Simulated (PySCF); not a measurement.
C$_{3}$H$_{12}$OSi$_{2}$ (SMILES CCC[SiH2][SiH2]O)

```xyz
18

C    -1.6413   -1.1713   -0.6080
C    -2.0004    0.2980   -0.4349
C    -0.9067    1.0935    0.2711
Si    0.7751    1.1009   -0.6294
Si    2.1315   -0.6601   -0.0022
O     3.6385   -0.4424   -0.5898
H    -2.4889   -1.7262   -1.0055
H    -1.3593   -1.6103    0.3470
H    -0.8062   -1.2835   -1.2957
H    -2.9299    0.3723    0.1380
H    -2.1882    0.7404   -1.4159
H    -1.2521    2.1226    0.3840
H    -0.7824    0.7007    1.2831
H     1.3953    2.4109   -0.3503
H     0.4990    1.1544   -2.0816
H     2.4387   -0.7538    1.4234
H     1.6519   -1.9780   -0.4535
H     3.8165   -0.3618   -1.5212
```

Geometry: GFN2-xTB.

All numbers below come from CAM-B3LYP/def2-SVPD, SCF density, gas phase (PySCF 2.14.0).

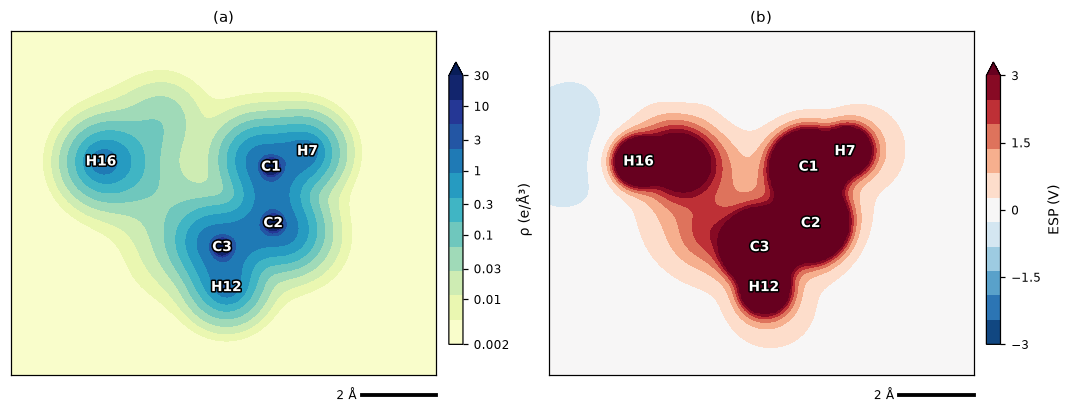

Figure 1. (a) electron density; (b) electrostatic potential on the plane of atoms C1, C2 and C3.

Q: What does the map show?

A:
- The plane passes through C and H nuclei.
- C–C (1.52 Å): ρ is about 1.7 e/Å³ halfway.
- C–H (1.09 Å): the density is about 1.9 e/Å³ at the midpoint.
- In this plane, outside the dense part of the molecule, the potential is most negative (−0.4 V) near H16.

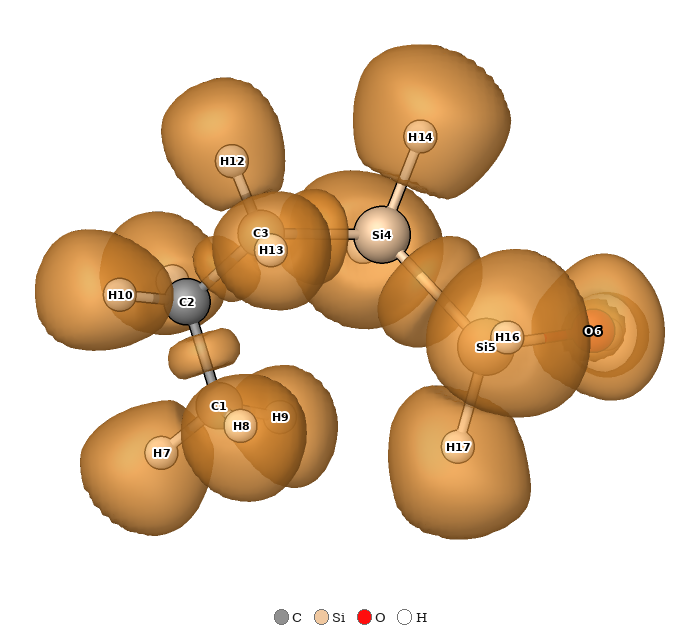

Figure 2. Isosurface of the electron localisation function at 0.75 (orange), seen across its widest extent. Only the valence region is drawn (cores and ρ < 0.01 e/Å³ removed).

Q: Identify the bonds, lone pairs and shells in this picture.

A: The surface consists of two regions between bonded C–C atoms (shared pairs), one region between bonded C–Si atoms (shared pairs), one region between bonded Si–Si atoms (shared pairs), eleven regions around hydrogen nuclei and one joined region spread over several atoms (H, O), in which their bonds and any lone pairs are merged.


C–C (1.52 Å): the ELF peaks at about 0.95 between the atoms: a covalent bond. Si–O (1.63 Å): the ELF peaks at about 0.90 between the atoms: a shared but strongly polarised pair.

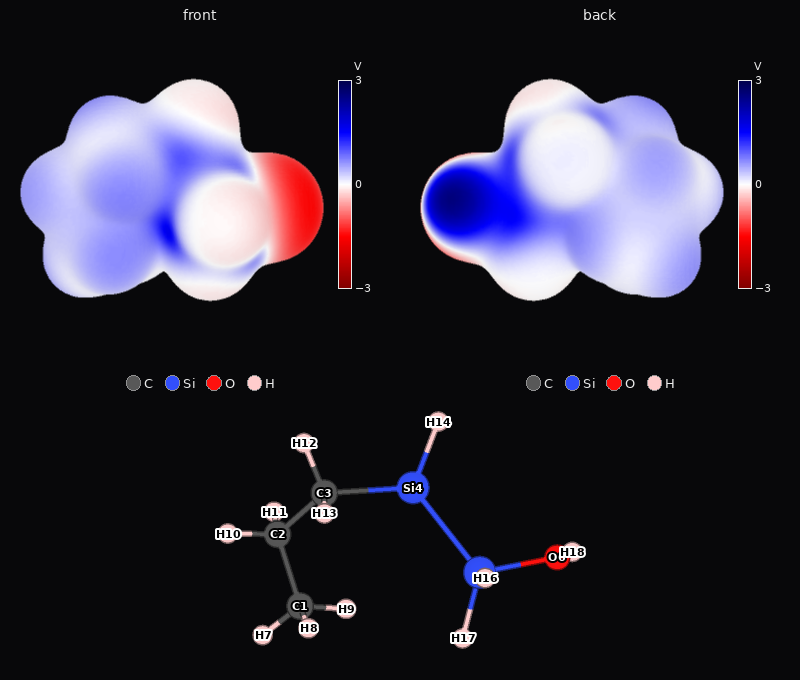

Figure 3. The electrostatic potential painted on the density surface at 0.002 e/bohr³, seen from the front and from behind; the colour scale runs from red (negative) to blue (positive). The bare structure is drawn below in the same view.

Q: Which sites attract a positive test charge, and which a negative one?

A: A positive charge is drawn to the negative regions and a negative charge to the positive ones. The most negative region (about −1.4 V, or −32 kcal/mol for a unit charge) lies over O6, the most positive (about +2.5 V, or +58 kcal/mol for a unit charge) over H18. O6 is a likely acceptor of a hydrogen bond.

Q: How polar is the molecule by this calculation?

A: Its dipole moment is 1.61 D.

Time and hardware: the TDDFT CAM-B3LYP/def2-SVPD run behind this (18 atoms in its input) needed 1.8 min on one thread of Arm Neoverse N1, with a peak memory of 0.97 GiB. The host was shared, so the time is rough.
